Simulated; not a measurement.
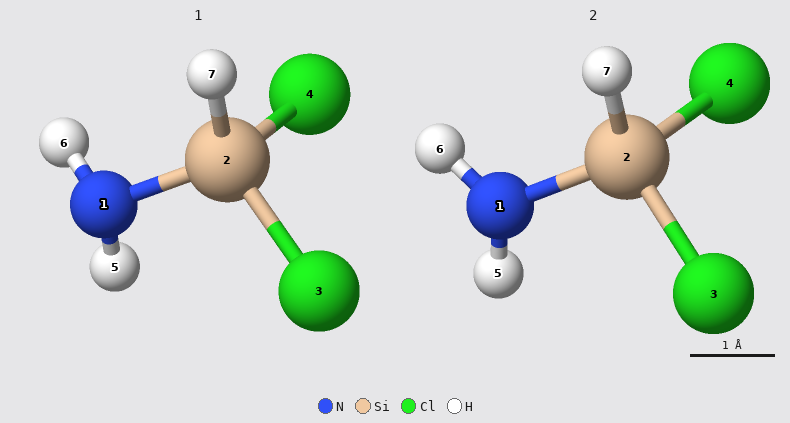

Two geometries of SiNH3Cl2 (coarse preliminary run), drawn at one scale. One is the start of a relaxation, the other its converged end. A ball-and-stick model, seen at a tilt.

Method: RKS PBE-D4/def2-SVP. (force threshold 0.03 eV/Å; at most 200 steps)

Which of the two is the end point?

Answer. Structure 2 is the relaxed one. The start comes from a force field. The atom that moves furthest after the best rigid fit is Cl4 (0.33 Å). By element the largest moves are Cl 0.33 Å, H 0.32 Å, N 0.13 Å, Si 0.08 Å. Near-neighbour distances that change, for instance: Si2–Cl4 1.965 → 2.088 Å, N1–Si2 1.644 → 1.720 Å, Si2–Cl3 2.015 → 2.070 Å, N1–H6 1.063 → 1.024 Å. Bond angles that change, for instance: H5–N1–H6 99.5° → 111.0°, Si2–N1–H5 109.1° → 119.3°, Si2–N1–H6 110.1° → 118.6°. After 7 geometry steps the energy has fallen by 48.1 kJ/mol. The largest force component goes from 3.6 to 0.018 eV/Å.

Timing: a run of the calculation behind this (7 atoms in its input) took 10 s on 2 threads of AMD EPYC 7R13. The command was `dft run in.yaml --threads 2 --pin off --events-out ev --progress --plain --max-ram 22528MiB --backend cpu`. The host was shared, so the time is rough. The program was a development build.
